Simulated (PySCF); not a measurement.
**Geometry relaxation of Si2NH7O2**

The run: geometry relaxation of Si2NH7O2. Method and program: PBE0-D3(BJ)/def2-SVP geometry optimisation, gas phase (PySCF 2.14.0).

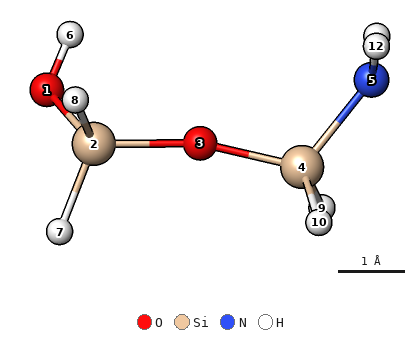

Fig. 1: The input geometry (ball-and-stick view, seen at a tilt; atoms are numbered from 1 in the order of the input).

## Input
```
{"job": {"xc": "PBE0", "basis": "def2-SVP", "d3": "d3bj", "grid": 2, "kind": "geom", "shake": 0.01}, "charge": 0, "multiplicity": 1}
O      1.302834    -2.505268     0.446594
Si     0.877058    -1.511708    -0.794208
O     -0.039321    -0.277771    -0.265510
Si    -1.107037     0.895108    -0.118821
N     -0.652772     2.173080     0.903694
H      1.605948    -2.128873     1.265996
H      0.115541    -2.378245    -1.656916
H      2.081947    -0.884182    -1.390796
H     -2.302881     0.281484     0.534532
H     -1.344626     1.467774    -1.428760
H     -0.561181     2.015190     1.912102
H      0.062980     2.825826     0.609093
```

The first line tells a small driver script what to run in PySCF; the rest is the geometry in Å.

Run as:
```bash
OMP_NUM_THREADS=1 python <driver script> task.json out
```

## Log
```
step   0  E = -787.73030592  max force = 0.033322
step   1  E = -787.73668175  max force = 0.004550
step   2  E = -787.73688038  max force = 0.001155
step   3  E = -787.73693839  max force = 0.000816
step   4  E = -787.73698317  max force = 0.001109
step   5  E = -787.73704953  max force = 0.001361
step   6  E = -787.73711374  max force = 0.001543
step   7  E = -787.73716860  max force = 0.000964
step   8  E = -787.73720060  max force = 0.000647
step   9  E = -787.73722742  max force = 0.000657
step  10  E = -787.73728964  max force = 0.001132
step  11  E = -787.73743280  max force = 0.002644
step  12  E = -787.73749952  max force = 0.002389
step  13  E = -787.73758591  max force = 0.001662
step  14  E = -787.73763226  max force = 0.001025
step  15  E = -787.73765350  max force = 0.000511
step  16  E = -787.73768197  max force = 0.000837
step  17  E = -787.73770805  max force = 0.001047
step  18  E = -787.73772887  max force = 0.000764
step  19  E = -787.73774772  max force = 0.000800
step  20  E = -787.73777524  max force = 0.000906
step  21  E = -787.73783001  max force = 0.001962
step  22  E = -787.73801228  max force = 0.002712
step  23  E = -787.73804587  max force = 0.006083
step  24  E = -787.73826237  max force = 0.003302
step  25  E = -787.73844238  max force = 0.001248
step  26  E = -787.73848879  max force = 0.001550
step  27  E = -787.73855866  max force = 0.000666
step  28  E = -787.73858801  max force = 0.000551
step  29  E = -787.73862553  max force = 0.000938
step  30  E = -787.73864778  max force = 0.000636
step  31  E = -787.73870579  max force = 0.000695
step  32  E = -787.73957903  max force = 0.009184
step  33  E = -787.73961657  max force = 0.005660
step  34  E = -787.74036573  max force = 0.005105
step  35  E = -787.74108603  max force = 0.003596
step  36  E = -787.73941407  max force = 0.012223
step  37  E = -787.74163643  max force = 0.004884
step  38  E = -787.74168347  max force = 0.005655
step  39  E = -787.74195131  max force = 0.001705
step  40  E = -787.74198721  max force = 0.000942
step  41  E = -787.74198484  max force = 0.001879
step  42  E = -787.74205349  max force = 0.001139
step  43  E = -787.74207697  max force = 0.000528
step  44  E = -787.74208320  max force = 0.000381
optimisation converged
```

## Trajectory as extended XYZ (Å, eV, eV/Å), 18 of the 45 frames kept, from step=0 to step=44
```
12
Properties=species:S:1:pos:R:3:forces:R:3 step=0 energy=-21435.23343
O     1.3028   -2.5053    0.4466   -0.1231  -0.4454  -0.0739
Si    0.8771   -1.5117   -0.7942    0.6949   0.0567   0.4527
O    -0.0393   -0.2778   -0.2655    1.2254  -1.1863  -0.0977
Si   -1.1070    0.8951   -0.1188   -1.7135   0.8319   0.8991
N    -0.6528    2.1731    0.9037    0.3888   0.4698   0.9032
H     1.6059   -2.1289    1.2660    0.2307   0.2386   0.3893
H     0.1155   -2.3782   -1.6569   -0.3617  -0.4392  -0.7660
H     2.0819   -0.8842   -1.3908    0.1140  -0.0495  -0.2519
H    -2.3029    0.2815    0.5345   -0.1084   0.0746  -0.1672
H    -1.3446    1.4678   -1.4288   -0.2316   0.3059  -0.7533
H    -0.5612    2.0152    1.9121   -0.1495   0.0313  -0.4432
H     0.0630    2.8258    0.6091    0.0339   0.1117  -0.0911
12
Properties=species:S:1:pos:R:3:forces:R:3 step=3 energy=-21435.41391
O     1.3463   -2.5422    0.4779   -0.0307  -0.0179   0.0211
Si    0.9371   -1.5492   -0.7832   -0.0111  -0.0200  -0.0187
O     0.0130   -0.2945   -0.2639    0.0197   0.0420  -0.0077
Si   -1.1205    0.9049   -0.0911   -0.0414  -0.0175   0.0328
N    -0.6367    2.2046    0.9207    0.0211  -0.0071  -0.0123
H     1.7800   -2.1302    1.2300    0.0340   0.0010  -0.0014
H     0.1864   -2.4121   -1.7316    0.0066   0.0040   0.0017
H     2.1564   -0.9747   -1.4257    0.0041   0.0067   0.0033
H    -2.3303    0.2967    0.5298    0.0032   0.0017  -0.0069
H    -1.3992    1.4622   -1.4442    0.0103   0.0036  -0.0020
H    -0.6105    2.0912    1.9278   -0.0065  -0.0017  -0.0140
H     0.0668    2.8654    0.6106   -0.0094   0.0050   0.0041
12
Properties=species:S:1:pos:R:3:forces:R:3 step=5 energy=-21435.41694
O     1.3272   -2.5569    0.4959   -0.0181   0.0298   0.0041
Si    0.9371   -1.5543   -0.7662   -0.0159  -0.0388   0.0700
O     0.0426   -0.2737   -0.2580    0.0181   0.0478  -0.0071
Si   -1.1125    0.9088   -0.1032    0.0099  -0.0269   0.0563
N    -0.6645    2.2197    0.9092    0.0093   0.0024  -0.0086
H     1.8564   -2.1737    1.2012    0.0137  -0.0088  -0.0034
H     0.1574   -2.4070   -1.6993    0.0231   0.0147  -0.0343
H     2.1745   -1.0062   -1.3966   -0.0043  -0.0144  -0.0324
H    -2.3160    0.2827    0.5120   -0.0124   0.0039  -0.0314
H    -1.3724    1.4598   -1.4621   -0.0207  -0.0010  -0.0082
H    -0.6562    2.1148    1.9171   -0.0013  -0.0016  -0.0007
H     0.0151    2.9081    0.6071   -0.0015  -0.0072  -0.0043
12
Properties=species:S:1:pos:R:3:forces:R:3 step=8 energy=-21435.42105
O     1.2870   -2.5472    0.5565    0.0142  -0.0024  -0.0144
Si    0.9449   -1.5550   -0.7270   -0.0109  -0.0113   0.0101
O     0.1093   -0.2214   -0.2545    0.0333   0.0220  -0.0144
Si   -1.0985    0.9108   -0.1213   -0.0007  -0.0111  -0.0136
N    -0.7118    2.2399    0.8898   -0.0284   0.0095   0.0105
H     1.9523   -2.2356    1.1764   -0.0141   0.0056   0.0067
H     0.1321   -2.3785   -1.6584   -0.0047  -0.0040   0.0063
H     2.2105   -1.0866   -1.3664   -0.0022   0.0001   0.0010
H    -2.2937    0.2402    0.4620   -0.0021  -0.0006   0.0035
H    -1.3608    1.4485   -1.4862   -0.0029  -0.0026   0.0023
H    -0.7149    2.1460    1.8985    0.0082  -0.0005   0.0046
H    -0.0677    2.9610    0.5876    0.0102  -0.0048  -0.0027
12
Properties=species:S:1:pos:R:3:forces:R:3 step=10 energy=-21435.42347
O     1.2663   -2.5146    0.5968    0.0123  -0.0582   0.0000
Si    0.9595   -1.5476   -0.7124   -0.0095  -0.0004  -0.0557
O     0.1706   -0.1737   -0.2743    0.0358   0.0321  -0.0236
Si   -1.0858    0.9048   -0.1370   -0.0551  -0.0114  -0.0029
N    -0.7499    2.2433    0.8812   -0.0102   0.0123  -0.0097
H     1.9529   -2.2215    1.2017   -0.0019   0.0183   0.0147
H     0.1233   -2.3631   -1.6311   -0.0178  -0.0087   0.0323
H     2.2380   -1.1416   -1.3677    0.0043   0.0153   0.0204
H    -2.2593    0.1851    0.4336    0.0145  -0.0026   0.0208
H    -1.3780    1.4364   -1.4983    0.0257   0.0068   0.0017
H    -0.7301    2.1399    1.8892    0.0016  -0.0082  -0.0077
H    -0.1186    2.9747    0.5754    0.0003   0.0048   0.0096
12
Properties=species:S:1:pos:R:3:forces:R:3 step=13 energy=-21435.43153
O     1.2144   -2.4191    0.6872    0.0039   0.0169  -0.0226
Si    1.0003   -1.5197   -0.6909   -0.0710   0.0854   0.0579
O     0.3634   -0.0304   -0.3611    0.0182  -0.0087  -0.0393
Si   -1.0286    0.8770   -0.1908    0.0251  -0.0625   0.0565
N    -0.8644    2.2315    0.8539    0.0803  -0.0239  -0.0403
H     1.8803   -2.1092    1.3075   -0.0012   0.0011  -0.0107
H     0.0624   -2.3114   -1.5286    0.0155  -0.0176  -0.0050
H     2.3030   -1.2819   -1.3763    0.0015  -0.0113   0.0060
H    -2.0821   -0.0056    0.3858   -0.0258   0.0056  -0.0095
H    -1.3991    1.3909   -1.5388    0.0098   0.0086   0.0061
H    -0.7658    2.0828    1.8526   -0.0247   0.0000  -0.0058
H    -0.2950    3.0173    0.5567   -0.0316   0.0064   0.0067
12
Properties=species:S:1:pos:R:3:forces:R:3 step=16 energy=-21435.43415
O     1.1963   -2.3917    0.7174    0.0031   0.0114   0.0056
Si    1.0013   -1.5168   -0.6788    0.0326  -0.0398   0.0087
O     0.3918   -0.0122   -0.3861   -0.0221   0.0022  -0.0174
Si   -1.0145    0.8690   -0.2045    0.0112   0.0430  -0.0098
N    -0.8635    2.2181    0.8433   -0.0031  -0.0186   0.0277
H     1.8844   -2.0901    1.3175   -0.0045  -0.0043   0.0043
H     0.0608   -2.3173   -1.5057   -0.0021   0.0058  -0.0024
H     2.3144   -1.3184   -1.3570   -0.0043  -0.0005  -0.0055
H    -2.0614   -0.0285    0.3623    0.0025  -0.0056  -0.0052
H    -1.3843    1.3918   -1.5490   -0.0101  -0.0058  -0.0016
H    -0.7932    2.0803    1.8450   -0.0050   0.0099   0.0055
H    -0.3432    3.0379    0.5527    0.0019   0.0022  -0.0099
12
Properties=species:S:1:pos:R:3:forces:R:3 step=18 energy=-21435.43542
O     1.1857   -2.3490    0.7490   -0.0002   0.0236   0.0012
Si    1.0095   -1.5233   -0.6799    0.0251  -0.0393   0.0044
O     0.4026   -0.0075   -0.4440   -0.0245   0.0029  -0.0236
Si   -1.0043    0.8652   -0.2269    0.0161   0.0133  -0.0101
N    -0.8464    2.1900    0.8472   -0.0372   0.0121   0.0223
H     1.8368   -2.0004    1.3649    0.0016  -0.0115  -0.0012
H     0.0765   -2.3505   -1.4890   -0.0031   0.0015   0.0046
H     2.3270   -1.3517   -1.3564   -0.0010   0.0042   0.0036
H    -2.0398   -0.0512    0.3312    0.0005  -0.0039  -0.0016
H    -1.3917    1.4121   -1.5567   -0.0003   0.0004   0.0023
H    -0.7996    2.0509    1.8495    0.0079  -0.0020   0.0054
H    -0.3674    3.0376    0.5682    0.0151  -0.0012  -0.0073
12
Properties=species:S:1:pos:R:3:forces:R:3 step=21 energy=-21435.43817
O     1.1614   -2.1875    0.8532   -0.0169  -0.0342   0.0184
Si    1.0198   -1.5316   -0.6635   -0.0341   0.1009  -0.0119
O     0.3926   -0.0032   -0.6124    0.0059  -0.0234  -0.0409
Si   -1.0019    0.8636   -0.3061   -0.0058  -0.0786   0.0708
N    -0.8225    2.1062    0.8599   -0.0324   0.0474  -0.0589
H     1.7842   -1.7687    1.4536    0.0206   0.0075  -0.0098
H     0.1126   -2.4486   -1.4012    0.0033  -0.0146   0.0172
H     2.3505   -1.4175   -1.3240    0.0074   0.0007   0.0009
H    -2.0294   -0.0911    0.2034   -0.0056   0.0101  -0.0029
H    -1.4140    1.4989   -1.5869    0.0330   0.0191   0.0003
H    -0.7954    1.9202    1.8548    0.0167  -0.0226  -0.0125
H    -0.3691    2.9814    0.6261    0.0080  -0.0120   0.0293
12
Properties=species:S:1:pos:R:3:forces:R:3 step=23 energy=-21435.44405
O     1.0693   -1.6156    1.0606   -0.1040  -0.0834   0.1377
Si    0.9808   -1.4863   -0.5895    0.1086   0.1087  -0.2293
O     0.2739   -0.0651   -1.0601    0.1348  -0.0301   0.0829
Si   -1.0111    0.8466   -0.5097   -0.3128  -0.1755   0.1233
N    -0.7282    1.7847    0.9007    0.0865   0.1388  -0.1892
H     1.7244   -1.0876    1.5228    0.0328   0.0534  -0.0382
H     0.1622   -2.6362   -1.0480   -0.0083  -0.0293   0.0543
H     2.3437   -1.4908   -1.1916    0.0112  -0.0371  -0.0106
H    -2.1161   -0.1017   -0.1782   -0.0061   0.0220   0.0115
H    -1.3818    1.7395   -1.6365    0.0735   0.1038   0.0321
H    -0.7436    1.3958    1.8355   -0.0003  -0.0540  -0.0446
H    -0.1847    2.6389    0.8510   -0.0159  -0.0172   0.0702
12
Properties=species:S:1:pos:R:3:forces:R:3 step=26 energy=-21435.45610
O     1.0447   -1.4610    1.0743   -0.0076  -0.0175   0.0021
Si    0.9661   -1.4689   -0.5889    0.0797  -0.0673  -0.0372
O     0.2031   -0.1140   -1.1482   -0.0127   0.0154   0.0423
Si   -1.0359    0.8287   -0.5336   -0.0787   0.0296  -0.0700
N    -0.6672    1.6751    0.9123    0.0300   0.0140   0.0371
H     1.6290   -0.8060    1.4668   -0.0038   0.0060  -0.0085
H     0.1984   -2.6901   -0.9424   -0.0038  -0.0024   0.0299
H     2.3281   -1.4791   -1.1930    0.0086  -0.0045   0.0007
H    -2.1911   -0.0614   -0.2244   -0.0042  -0.0031  -0.0092
H    -1.3394    1.8153   -1.6025    0.0020   0.0182   0.0206
H    -0.6927    1.2027    1.8081   -0.0034  -0.0070   0.0055
H    -0.0542    2.4808    0.9286   -0.0060   0.0186  -0.0131
12
Properties=species:S:1:pos:R:3:forces:R:3 step=28 energy=-21435.45880
O     1.0831   -1.5516    1.0547    0.0038  -0.0002  -0.0091
Si    0.9709   -1.4913   -0.6054    0.0253  -0.0171   0.0196
O     0.1745   -0.1289   -1.0935   -0.0162   0.0053   0.0026
Si   -1.0532    0.8455   -0.5094   -0.0003   0.0097  -0.0284
N    -0.6733    1.7210    0.9171    0.0041  -0.0192   0.0267
H     1.6656   -0.9026    1.4598   -0.0035   0.0018   0.0024
H     0.2173   -2.7117   -0.9892   -0.0048   0.0006   0.0056
H     2.3231   -1.4534   -1.2314   -0.0056  -0.0003  -0.0093
H    -2.2249   -0.0178   -0.1878   -0.0024  -0.0015  -0.0070
H    -1.3348    1.8189   -1.5964    0.0016   0.0052   0.0054
H    -0.7068    1.2728    1.8251    0.0022   0.0067   0.0036
H    -0.0527    2.5212    0.9135   -0.0041   0.0091  -0.0122
12
Properties=species:S:1:pos:R:3:forces:R:3 step=31 energy=-21435.46201
O     1.1283   -1.4600    1.0357   -0.0032   0.0103  -0.0099
Si    0.9506   -1.5089   -0.6184    0.0237  -0.0276   0.0202
O     0.0271   -0.2432   -1.1438   -0.0071   0.0165  -0.0036
Si   -1.0679    0.8446   -0.5084   -0.0167  -0.0039  -0.0112
N    -0.5629    1.5985    0.9495    0.0357  -0.0094   0.0119
H     1.5358   -0.6601    1.3813   -0.0028   0.0043   0.0021
H     0.2897   -2.8087   -0.8977   -0.0060   0.0013  -0.0090
H     2.2658   -1.4047   -1.3128   -0.0036  -0.0020  -0.0036
H    -2.3343    0.1159   -0.2167    0.0014  -0.0007   0.0000
H    -1.2358    1.8991   -1.5422   -0.0027   0.0011  -0.0016
H    -0.6785    1.1627    1.8556   -0.0143  -0.0034   0.0077
H     0.0708    2.3869    0.9749   -0.0044   0.0134  -0.0030
12
Properties=species:S:1:pos:R:3:forces:R:3 step=34 energy=-21435.50717
O     1.2363   -1.3035    0.9628    0.0455  -0.0443   0.0334
Si    0.9237   -1.5362   -0.6489    0.0694  -0.0158   0.0285
O    -0.2184   -0.4410   -1.1475   -0.0771   0.0070  -0.0145
Si   -1.0627    0.8166   -0.4677   -0.0669   0.0121  -0.1158
N    -0.3332    1.3828    0.9926    0.2625  -0.0185   0.1628
H     1.2028   -0.3742    1.2269   -0.0659   0.0507  -0.0358
H     0.4274   -2.9301   -0.7936   -0.0108   0.0232  -0.0166
H     2.1285   -1.3192   -1.5003    0.0139  -0.0140   0.0044
H    -2.4426    0.3452   -0.1692   -0.0097  -0.0019  -0.0006
H    -1.0402    1.9430   -1.4404   -0.0287  -0.0105   0.0037
H    -0.6305    1.0941    1.9167   -0.1073  -0.0076  -0.0212
H     0.1978    2.2446    1.0254   -0.0249   0.0197  -0.0282
12
Properties=species:S:1:pos:R:3:forces:R:3 step=36 energy=-21435.48128
O     1.2980   -1.1446    0.8824    0.1457  -0.6125  -0.2004
Si    0.8901   -1.5336   -0.6694    0.3577  -0.1265   0.1643
O    -0.4321   -0.6064   -1.0855   -0.1969   0.0816   0.0637
Si   -1.0374    0.7718   -0.4059   -0.2376   0.0243  -0.5390
N    -0.1204    1.1684    1.0307   -0.2126   0.6285   0.5626
H     0.9512   -0.2600    1.1066    0.0619   0.3087   0.1524
H     0.5495   -2.9802   -0.7732   -0.0331   0.0635   0.0116
H     1.9784   -1.1998   -1.6331    0.0064  -0.0294  -0.0506
H    -2.4719    0.5595   -0.0746   -0.0140   0.0096   0.0177
H    -0.8438    1.9048   -1.3552   -0.0765   0.0000  -0.0023
H    -0.6267    1.1276    1.9130   -0.1050  -0.3442   0.0375
H     0.2539    2.1145    1.0213    0.3040  -0.0036  -0.2173
12
Properties=species:S:1:pos:R:3:forces:R:3 step=39 energy=-21435.55032
O     1.2995   -1.2507    0.9181   -0.0192   0.0877  -0.0163
Si    0.9203   -1.5330   -0.6665   -0.0103  -0.0052   0.0253
O    -0.3562   -0.5420   -1.0909    0.0074  -0.0297   0.0023
Si   -1.0609    0.8007   -0.4318    0.0341   0.0061  -0.0041
N    -0.1949    1.2623    1.0228   -0.0322  -0.0246   0.0014
H     1.0508   -0.3391    1.1691    0.0175  -0.0431   0.0004
H     0.5119   -2.9537   -0.8184   -0.0012  -0.0050  -0.0076
H     2.0526   -1.2240   -1.5881   -0.0124   0.0096  -0.0041
H    -2.4758    0.4884   -0.0895    0.0055  -0.0034   0.0038
H    -0.9670    1.9235   -1.4050   -0.0064   0.0094  -0.0005
H    -0.6650    1.1259    1.9136   -0.0083   0.0142  -0.0028
H     0.2733    2.1639    1.0237    0.0257  -0.0160   0.0024
12
Properties=species:S:1:pos:R:3:forces:R:3 step=41 energy=-21435.55123
O     1.3291   -1.2163    0.8882   -0.0154  -0.0562  -0.0031
Si    0.9089   -1.5233   -0.6791    0.0813   0.0004   0.0019
O    -0.4141   -0.5793   -1.0671   -0.0452  -0.0160   0.0226
Si   -1.0672    0.7923   -0.4171    0.0425   0.0949   0.0288
N    -0.1797    1.2304    1.0368   -0.0966  -0.0482  -0.0231
H     1.0028   -0.3362    1.1633    0.0371   0.0378  -0.0074
H     0.5505   -2.9580   -0.8280   -0.0114   0.0021  -0.0031
H     1.9974   -1.1637   -1.6349    0.0027  -0.0200  -0.0081
H    -2.4903    0.5400   -0.0618    0.0078  -0.0176   0.0012
H    -0.9357    1.9080   -1.3949   -0.0096   0.0009  -0.0034
H    -0.6652    1.1313    1.9253    0.0360   0.0641  -0.0296
H     0.3525    2.0968    1.0265   -0.0290  -0.0421   0.0232
12
Properties=species:S:1:pos:R:3:forces:R:3 step=44 energy=-21435.55391
O     1.3496   -1.2219    0.8819    0.0123  -0.0021   0.0089
Si    0.9071   -1.5312   -0.6787   -0.0107  -0.0019  -0.0196
O    -0.4151   -0.5798   -1.0543    0.0053  -0.0015   0.0069
Si   -1.0634    0.8020   -0.4192    0.0033   0.0124   0.0186
N    -0.1985    1.2349    1.0448    0.0113  -0.0046  -0.0005
H     1.0398   -0.3380    1.1610   -0.0129   0.0037   0.0001
H     0.5281   -2.9621   -0.8147    0.0012  -0.0015   0.0040
H     1.9876   -1.1952   -1.6520    0.0005   0.0001   0.0009
H    -2.4917    0.5565   -0.0813   -0.0018  -0.0050  -0.0096
H    -0.9115    1.9134   -1.3994   -0.0029  -0.0049  -0.0026
H    -0.6922    1.1531    1.9292   -0.0018   0.0052  -0.0044
H     0.3492    2.0905    1.0398   -0.0038   0.0000  -0.0028
```

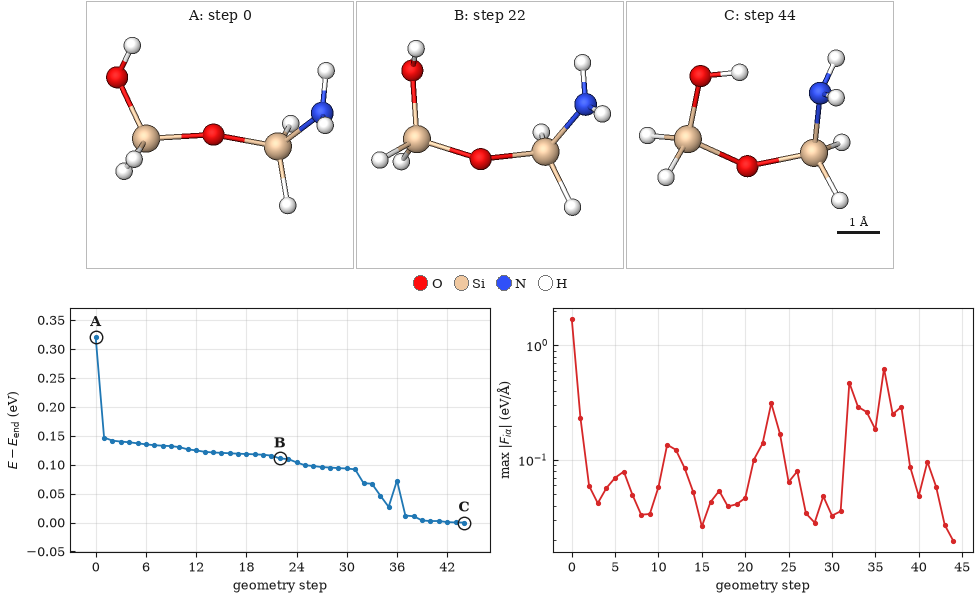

Fig. 2: Frames of the relaxation (ball-and-stick view, seen at a tilt) above the curves, on which the letters mark them (steps are counted from 0).

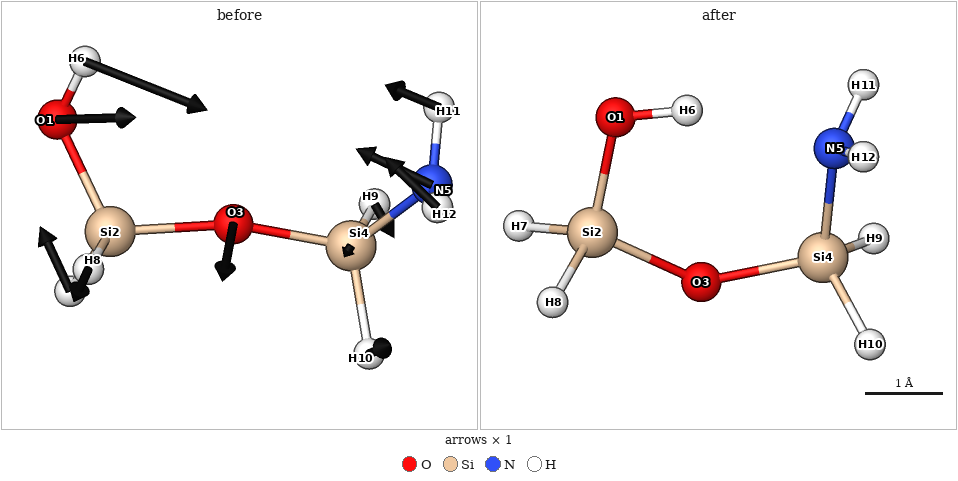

Fig. 3: Before (left) and after (right) the relaxation, at one scale (ball-and-stick view, seen at a tilt). The black arrows give the displacements, at true length. After 44 geometry steps the energy has fallen by 0.320 eV. Largest force component: 1.7 eV/Å at the start, 0.02 eV/Å at the end. The atom that moves furthest after the best rigid fit is H6 (1.83 Å). By element the largest moves are H 1.83 Å, O 1.28 Å, N 1.12 Å, Si 0.18 Å. Among the contacts that change: O3–Si4 1.593 → 1.653 Å, Si4–N5 1.699 → 1.755 Å, Si2–O3 1.625 → 1.672 Å, Si2–H7 1.441 → 1.486 Å. Among the angles that change: Si2–O3–Si4 165.2° → 134.4°, Si2–O1–H6 119.5° → 110.8°, O1–Si2–H7 103.0° → 109.6°. (Atoms are counted from 1 in the order of the input.)

## Results in brief

| quantity | value |
| --- | --- |
| outcome | converged |
| total energy | −787.742083 hartree |
| dipole moment | 3.35 D |
| point group | C1 |
| hardware | 1 CPU thread, shared host |
| wall time | 5 min |
| peak memory | 0.6 GiB |

Hardware: one thread of Arm Neoverse V1. The machine was shared with other jobs.
